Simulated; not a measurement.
# Electron bands of HfSeS

Two layers of HfSeS; a = 3.677 Å in the plane. The plot shows bands computed with PBE (a plane-wave cutoff of 420 eV and 6 × 6 × 1 k-points). Dots are the computed points. Zero is the top of the valence band.

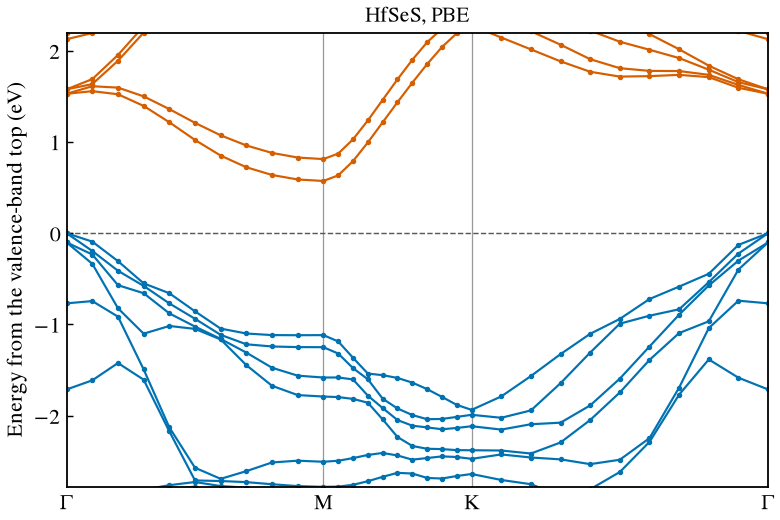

Along this path the valence-band top lies at Γ and the conduction-band bottom at M. The gap between them is 0.57 eV and indirect; the smallest vertical gap is 1.53 eV, at Γ. Spin–orbit coupling is left out.

| point | highest filled (eV) | lowest empty (eV) | difference (eV) |
| --- | --- | --- | --- |
| Γ | 0.00 | 1.53 | 1.53 |
| M | −1.12 | 0.57 | 1.69 |
| K | −1.94 | 2.28 | 4.21 |

Some of these levels lie outside the frame of the plot.

Run time: 18 s on 4 threads of Arm Neoverse V1, shared host (SCF and bands, PBE, HfSeS, 6 atoms, k-mesh 6×6×1, cutoff 420 eV).
